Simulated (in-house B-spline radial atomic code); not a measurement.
Po⁷²⁺ (Z = 84, 12 electrons) in the configuration [Ne] 3s2. Computed with an in-house B-spline radial code: scalar-relativistic (spin-free one-electron X2C) BP86, spin-polarised, spherical fractional occupations, Fermi nucleus, basis-set limit. Radial functions and radii carry no picture-change correction.

```
Z = 84
electrons = 12.0
configuration = [Ne] 3s2
hamiltonian = x2c
method = b88,p86
spin_polarised = True
nucleus = fermi
rms_radius = 5.5628
mass_number = 209
atomic_mass = 208.982430361
speed_of_light = 137.035999084
```

Wanted: the radial probability densities P² of 2p and 3s.

2p: outer maximum at 0.0450 bohr, ⟨r⟩ = 0.0580 bohr, 0 nodes, eigenvalue −20.84 keV; 3s: outer maximum at 0.148 bohr, ⟨r⟩ = 0.155 bohr, 2 nodes, eigenvalue −9509 eV.

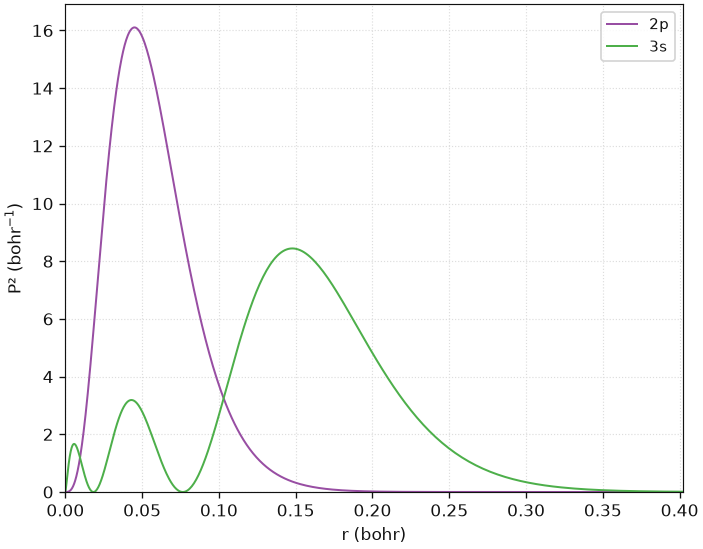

The calculation behind this took 0.1 s of wall time on one thread (processor not recorded).
